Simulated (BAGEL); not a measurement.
# [CH6NSi2]− (SMILES C1[SiH2][N-][SiH2]1) at HF/STO-3G (density fitting with qzvpp-jkfit)

What is the vertical singlet–triplet gap of [CH6NSi2]− at HF/STO-3G (density fitting with qzvpp-jkfit)? 

The calculation is run with BAGEL 1.2.2.

## Step 1: The molecule

[CH6NSi2]−: 10 atoms, total charge -1, spin state singlet. SMILES: `C1[SiH2][N-][SiH2]1`. The coordinates come from a GFN2-xTB relaxation.

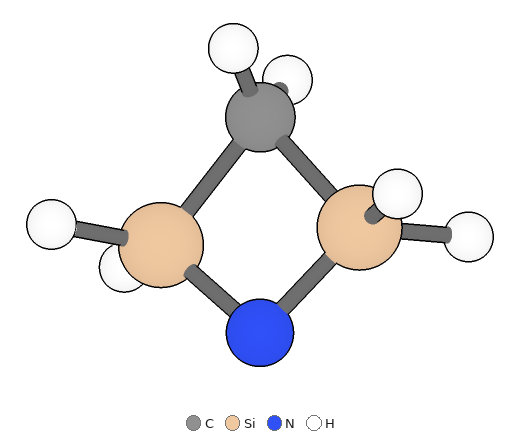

Viewed from a chosen angle; carbon grey, silicon light orange, nitrogen blue, hydrogen white.

## Step 2: The energy at HF/STO-3G (density fitting with qzvpp-jkfit)

Input file job.json:

```json
{ "bagel": [

{
  "title": "molecule",
  "basis": "sto-3g",
  "df_basis": "qzvpp-jkfit",
  "angstrom": true,
  "geometry": [
    { "atom": "C", "xyz": [      -0.814180,       0.521550,      -0.070430 ] },
    { "atom": "Si", "xyz": [      -0.278590,      -1.310990,       0.002600 ] },
    { "atom": "N", "xyz": [       1.377070,      -0.882450,       0.129230 ] },
    { "atom": "Si", "xyz": [       1.070260,       0.803760,       0.068490 ] },
    { "atom": "H", "xyz": [      -1.286880,       0.851770,      -0.996300 ] },
    { "atom": "H", "xyz": [      -1.418460,       0.880900,       0.763610 ] },
    { "atom": "H", "xyz": [      -0.927480,      -2.036330,       1.135660 ] },
    { "atom": "H", "xyz": [      -0.740510,      -2.070450,      -1.198320 ] },
    { "atom": "H", "xyz": [       1.421510,       1.647480,       1.249930 ] },
    { "atom": "H", "xyz": [       1.597250,       1.594770,      -1.084460 ] }
  ]
},

{
  "title": "hf",
  "charge": -1
},

{
  "title": "print",
  "file": "orbitals.molden",
  "orbitals": true
}

]}
```

Run with:

```
$ BAGEL_NUM_THREADS=1 BAGEL job.json > job.out
```

Log:

```text
* using 1 threads per process

  ===============================================================
  ===============================================================

  *** Geometry ***

  { "atom" : "C", "xyz" : [     -1.538577,      0.985587,     -0.133093 ] },
  { "atom" : "Si", "xyz" : [     -0.526459,     -2.477412,      0.004913 ] },
  { "atom" : "N", "xyz" : [      2.602285,     -1.667589,      0.244209 ] },
  { "atom" : "Si", "xyz" : [      2.022498,      1.518886,      0.129427 ] },
  { "atom" : "H", "xyz" : [     -2.431851,      1.609612,     -1.882734 ] },
  { "atom" : "H", "xyz" : [     -2.680501,      1.664660,      1.443014 ] },
  { "atom" : "H", "xyz" : [     -1.752683,     -3.848106,      2.146086 ] },
  { "atom" : "H", "xyz" : [     -1.399361,     -3.912583,     -2.264497 ] },
  { "atom" : "H", "xyz" : [      2.686265,      3.113286,      2.362025 ] },
  { "atom" : "H", "xyz" : [      3.018365,      3.013679,     -2.049332 ] },

  Number of auxiliary basis functions:      516

  Since a DF basis is specified, we compute 2- and 3-index integrals:
    o Being stored without compression. Storage requirement is 0.005 GB

  Number of basis functions:       34
  Number of electrons      :       47

    * METHOD: MOLECULE                             0.21

  *** RHF ***

  === Nuclear Repulsion ===
   216.6938094988

      * DIIS with orbital gradients will be used.

  === RHF iteration (sto-3g) ===
      0       -665.47531149          0.01882880           0.03
      1       -665.59445255          0.01037022           0.02
      2       -665.63983436          0.00132825           0.02
      3       -665.64113158          0.00041970           0.02
      4       -665.64128362          0.00014393           0.02
      5       -665.64130945          0.00002002           0.02
      6       -665.64130980          0.00000657           0.02
      7       -665.64130988          0.00000129           0.02
      8       -665.64130988          0.00000030           0.02
      9       -665.64130988          0.00000009           0.03
     10       -665.64130988          0.00000001           0.03
    * SCF iteration converged.

    * Permanent dipole moment:
           (    0.910969,    -0.583189,     0.082164) a.u.

    * METHOD: HF                                   0.36

    * METHOD: PRINT                                0.00

  ===============================================================
```

Run time: 0.68 s. Hardware: 1 thread of Arm Neoverse V1, shared host.

## Step 3: The triplet

Input file calc.json:

```json
{ "bagel": [

{
  "title": "molecule",
  "basis": "sto-3g",
  "df_basis": "qzvpp-jkfit",
  "angstrom": true,
  "geometry": [
    { "atom": "C", "xyz": [      -0.814180,       0.521550,      -0.070430 ] },
    { "atom": "Si", "xyz": [      -0.278590,      -1.310990,       0.002600 ] },
    { "atom": "N", "xyz": [       1.377070,      -0.882450,       0.129230 ] },
    { "atom": "Si", "xyz": [       1.070260,       0.803760,       0.068490 ] },
    { "atom": "H", "xyz": [      -1.286880,       0.851770,      -0.996300 ] },
    { "atom": "H", "xyz": [      -1.418460,       0.880900,       0.763610 ] },
    { "atom": "H", "xyz": [      -0.927480,      -2.036330,       1.135660 ] },
    { "atom": "H", "xyz": [      -0.740510,      -2.070450,      -1.198320 ] },
    { "atom": "H", "xyz": [       1.421510,       1.647480,       1.249930 ] },
    { "atom": "H", "xyz": [       1.597250,       1.594770,      -1.084460 ] }
  ]
},

{
  "title": "uhf",
  "charge": -1,
  "nopen": 2
},

{
  "title": "print",
  "file": "orbitals.molden",
  "orbitals": true
}

]}
```

Run with:

```
$ BAGEL_NUM_THREADS=1 BAGEL calc.json > calc.out
```

Log:

```text
* using 1 threads per process

  ===============================================================
  ===============================================================

  *** Geometry ***

  { "atom" : "C", "xyz" : [     -1.538577,      0.985587,     -0.133093 ] },
  { "atom" : "Si", "xyz" : [     -0.526459,     -2.477412,      0.004913 ] },
  { "atom" : "N", "xyz" : [      2.602285,     -1.667589,      0.244209 ] },
  { "atom" : "Si", "xyz" : [      2.022498,      1.518886,      0.129427 ] },
  { "atom" : "H", "xyz" : [     -2.431851,      1.609612,     -1.882734 ] },
  { "atom" : "H", "xyz" : [     -2.680501,      1.664660,      1.443014 ] },
  { "atom" : "H", "xyz" : [     -1.752683,     -3.848106,      2.146086 ] },
  { "atom" : "H", "xyz" : [     -1.399361,     -3.912583,     -2.264497 ] },
  { "atom" : "H", "xyz" : [      2.686265,      3.113286,      2.362025 ] },
  { "atom" : "H", "xyz" : [      3.018365,      3.013679,     -2.049332 ] },

  Number of auxiliary basis functions:      516

  Since a DF basis is specified, we compute 2- and 3-index integrals:
    o Being stored without compression. Storage requirement is 0.005 GB

  Number of basis functions:       34
  Number of electrons      :       47

    * METHOD: MOLECULE                             0.21

  *** Open-shell HF ***

  === Nuclear Repulsion ===
   216.6938094988

      * DIIS with orbital gradients will be used.

  === UHF iteration (sto-3g) ===
      0       -665.32436480          0.02790364           0.05
      1       -665.42344068          0.00860718           0.05
      2       -665.44078180          0.00347011           0.05
      3       -665.44346742          0.00113206           0.06
      4       -665.44488059          0.00038177           0.06
      5       -665.44521574          0.00020198           0.06
      6       -665.44542208          0.00006374           0.06
      7       -665.44545137          0.00004068           0.05
      8       -665.44546875          0.00001306           0.05
      9       -665.44546982          0.00000433           0.05
     10       -665.44546985          0.00000291           0.05
     11       -665.44546986          0.00000218           0.05
     12       -665.44546987          0.00000164           0.05
     13       -665.44546987          0.00000091           0.05
     14       -665.44546988          0.00000036           0.05
     15       -665.44546988          0.00000015           0.05
     16       -665.44546988          0.00000008           0.05
     17       -665.44546988          0.00000002           0.05
     18       -665.44546988          0.00000001           0.05
    * SCF iteration converged.

    * S^2 (UHF) is 2.0182

    * Permanent dipole moment:
           (    0.566072,    -0.359946,     0.048569) a.u.

    * METHOD: UHF                                  1.11

    * METHOD: PRINT                                0.00

  ===============================================================
```

It took 1.4 s on 1 thread of Arm Neoverse V1, shared host.

## Step 4: Results

Level: HF/STO-3G (density fitting with qzvpp-jkfit).

```
                                                      quantity          value
                                         singlet: total energy  -665.64131 Eh
                                          singlet: HOMO energy        2.08 eV
                                          singlet: LUMO energy       18.35 eV
singlet: HOMO–LUMO gap (to an unbound level, set by the basis)       16.27 eV
                                         triplet: total energy  -665.44547 Eh
                                                 triplet: ⟨S²⟩          2.018
              vertical energy of the triplet above the singlet       5.329 eV
```

At this shape the triplet lies 5.33 eV (514 kJ/mol) above the singlet. For an anion a state so high probably lies above electron detachment. In a minimal basis such a difference can be off by several eV, whatever the method. The HOMO (singlet) lies at positive energy, 2.08 eV: the electron is unbound at this level or held by a compact basis; values depend on the basis.
